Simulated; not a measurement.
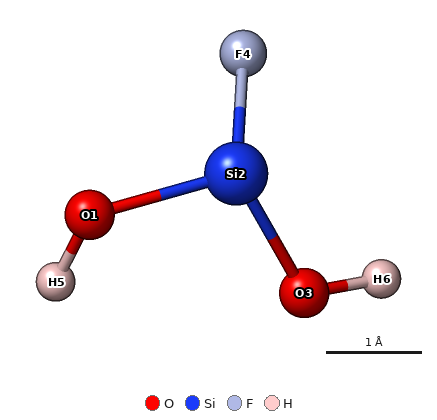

Fig. 1: The input geometry (ball-and-stick view, seen at a tilt; atoms are numbered from 1 in the order of the input).

**Run report: SiH₂O₂F, frequency calculation**

- system: SiH₂O₂F, multiplicity 2
- method: HF/6-31G*, UHF

The geometry was optimised with HF/6-31G*. Figures and captions count atoms from 1; the log counts them from 0 in places.

### Log
```
Functional definition: HF
  name "HF"
  exchange = exact_x
  correlation = 0
649 factors; integrals over basis functions are off by at most 3.2e-4 eV
mean field evaluation 1: about -14672.3716 eV, gradient 3.3e1 eV
mean field evaluation 2: about -14672.4197 eV, gradient 3.3e1 eV
mean field evaluation 4: about -14676.4477 eV, gradient 2.3e0 eV
mean field evaluation 8: about -14676.5144 eV, gradient 3.1e-1 eV
mean field -14676.51582878 eV, -539.3520086078 hartree, gradient 1.3e-5 eV, S^2 0.752384; 0 other end points of the search recorded, 0 dependent functions left out
the calculation of the forces begins
reference -14676.51582878 eV, -539.3520086078 hartree; 21, 20 occupied and 47, 48 virtual orbitals, 649 factors
these checks for a lower state are left out or cut short: stability, starts, cluster_reference, orbital_swaps, neighbouring_geometries, increment
649 factors; integrals over basis functions are off by at most 3.2e-4 eV
mean field evaluation 16: about -14676.4443 eV, gradient 2.5e-1 eV
mean field -14676.51569225 eV, -539.3520035906 hartree, gradient 1.2e-6 eV, S^2 0.752380; 0 other end points of the search recorded, 0 dependent functions left out
[... from here on the field's lines of each further geometry are left out, up to the last ...]
the calculation of the forces begins
reference -14676.51580909 eV, -539.3520078845 hartree; 21, 20 occupied and 47, 48 virtual orbitals, 649 factors
these checks for a lower state are left out or cut short: stability, starts, cluster_reference, orbital_swaps, neighbouring_geometries, increment
649 factors; integrals over basis functions are off by at most 3.2e-4 eV
mean field -14676.51580794 eV, -539.3520078422 hartree, gradient 2.6e-6 eV, S^2 0.752384; 0 other end points of the search recorded, 0 dependent functions left out
the calculation of the forces begins
reference -14676.51580794 eV, -539.3520078422 hartree; 21, 20 occupied and 47, 48 virtual orbitals, 649 factors
Total energy: -14676.51582878 eV, -539.3520086078 hartree
Atom 0 at    -0.643384     1.264588    -0.619849 Å, force     0.000406     0.000172     0.000051 eV/Å
Atom 1 at     0.471345     0.085660    -0.506457 Å, force    -0.000739    -0.000177     0.000348 eV/Å
Atom 2 at     0.528583    -0.362275     1.067021 Å, force     0.000127    -0.000141    -0.000889 eV/Å
Atom 3 at     0.043529    -1.192079    -1.358327 Å, force     0.000238     0.000126     0.000176 eV/Å
Atom 4 at    -1.282900     1.332223     0.078210 Å, force     0.000038    -0.000228     0.000052 eV/Å
Atom 5 at     0.924828    -1.192316     1.293303 Å, force    -0.000071     0.000247     0.000262 eV/Å
Dipole moment:     0.135027    -0.130032     0.338823 e Å
Vibrations: 170.07 220.07 307.01 345.42 429.20 848.20 875.65 912.85 983.03 1033.67 4103.42 4135.43 cm⁻¹, zero-point energy 0.890454 eV
```

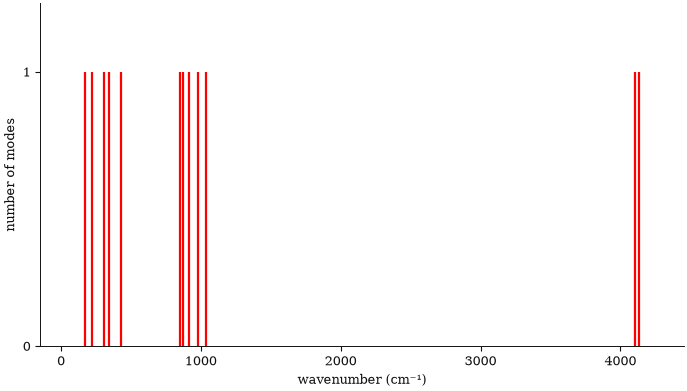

Fig. 2: Harmonic vibrational wavenumbers from the force constants; neighbouring modes closer than 18 cm⁻¹ are counted in one stick. 12 modes from 170 to 4135 cm⁻¹, none imaginary.

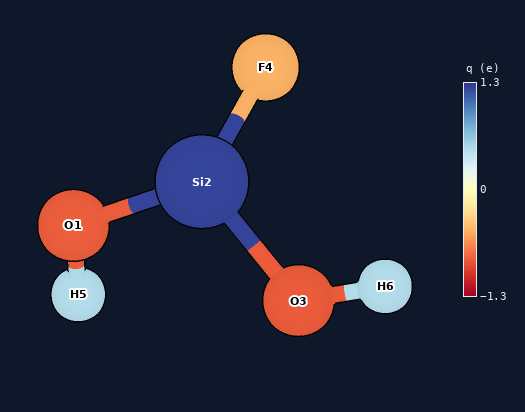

Fig. 3: Mulliken charges, as the colour of each atom (ball-and-stick view, seen at a tilt; atoms are numbered from 1 in the order of the input; Mulliken charges depend strongly on the basis). By element: O −0.85 to −0.84, Si +1.23, F −0.49 and H +0.48 e.

This output came from the following input.

### Input
```yaml
crystal:
  periodic: [false, false, false]
  atoms:
    - {symbol: O, position_ang: [-0.643384, 1.264588, -0.619849]}
    - {symbol: Si, position_ang: [0.471345, 0.085660, -0.506457]}
    - {symbol: O, position_ang: [0.528583, -0.362275, 1.067021]}
    - {symbol: F, position_ang: [0.043529, -1.192079, -1.358327]}
    - {symbol: H, position_ang: [-1.282900, 1.332223, 0.078210]}
    - {symbol: H, position_ang: [0.924828, -1.192316, 1.293303]}
basis:
  gaussian: {orbitals: "6-31G*"}
magnetization: {spin_polarized: true, initial_magnetization: 1}
hamiltonian: {xc: hf}
phonons: {temperatures: {t_min: 298.15, t_max: 298.15, t_step: 1}}
```

Launch command:
```bash
dft run input.yaml --threads 1 --pin off --max-ram 3480MiB --events-out events.jsonl --progress --plain --runs-dir runs
```

### Summary

| quantity | value |
| --- | --- |
| outcome | converged |
| total energy | −539.352009 hartree |
| basis functions | 68 |
| largest force | 0.001 eV/Å |
| ⟨S²⟩ | 0.752 |
| zero-point energy | 0.032724 hartree |
| dipole moment | 1.86 D |
| wavenumbers, lowest and highest | 170 and 4135 cm⁻¹ |
| hardware | 1 thread of Arm Neoverse V1, 24 GiB of memory available, shared host |
| wall time | 29 s |
| peak memory | 0.13 GiB |
